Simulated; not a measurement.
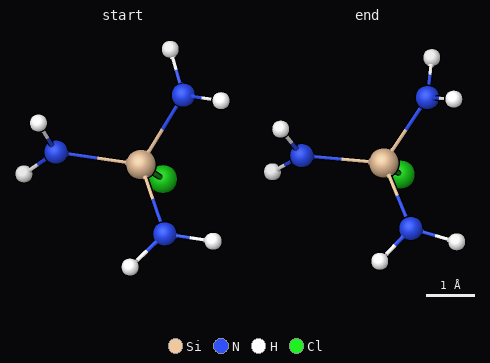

The structure of SiN3H6Cl before (left) and after (right) a relaxation, at one scale.

Style: ball-and-stick. Shown at a tilt.

The run prepares the start of a later molecular dynamics calculation, from a guessed geometry.

Computed with RKS B3LYP-D4/6-31G.

Input
```yaml
crystal:
  periodic: [false, false, false]
  atoms:
    - { symbol: Si, position_ang: [0.0, 0.0, 0.0] }
    - { symbol: "N", position_ang: [0.0, 0.0, 1.82] }
    - { symbol: H, position_ang: [-0.877, -0.2713, 2.35] }
    - { symbol: H, position_ang: [0.877, 0.2713, 2.35] }
    - { symbol: "N", position_ang: [1.7163, 0.0, -0.6061] }
    - { symbol: H, position_ang: [2.2145, -0.918, -0.7868] }
    - { symbol: H, position_ang: [2.2175, 0.918, -0.7783] }
    - { symbol: Cl, position_ang: [-1.0032, 1.7381, -0.7093] }
    - { symbol: "N", position_ang: [-0.8572, -1.4851, -0.6061] }
    - { symbol: H, position_ang: [-1.3922, -2.1014, 0.0704] }
    - { symbol: H, position_ang: [-0.8219, -1.7344, -1.6357] }
basis:
  gaussian: { orbitals: "6-31G" }
hamiltonian:
  xc: b3lyp
  dispersion: d4
relax:
  f_tol: 0.02
  max_steps: 40
```

Launched with:
```bash
dft run input.yaml --threads 1 --pin off --max-ram 2048MiB --backend cpu --events-out ev --progress --plain --runs-dir out
```

Describe what moved and what it gained.

Answer. Over 7 accepted moves (8 points after the start) the energy falls by 17.8 kcal/mol. Largest force component: 2.6 eV/Å at the start, 0.017 eV/Å at the end. The line search rejected the trial step at point 4 of the run, counted from 0. H11 moves most after the best rigid fit: 0.43 Å. Largest moves by element: H 0.43 Å, Cl 0.18 Å, Si 0.13 Å, N 0.13 Å. Near-neighbour distances that change, for instance: Si1–Cl8 2.128 → 2.226 Å, Si1–N2 1.820 → 1.740 Å, N2–H3 1.060 → 1.009 Å. Among the angles between lasting bonds that change: N5–Si1–Cl8 109.5° → 102.7°, N5–Si1–N9 109.5° → 116.0°, H10–N9–H11 120.0° → 115.3°. Among other motions, groups turn about Si1–N9 by about 25°. Cost: 42 s on 1 thread of Arm Neoverse V1, on a shared host, peak memory 0.16 GiB.

Limits of the set-up: the basis has no polarisation functions, which atoms past neon need.
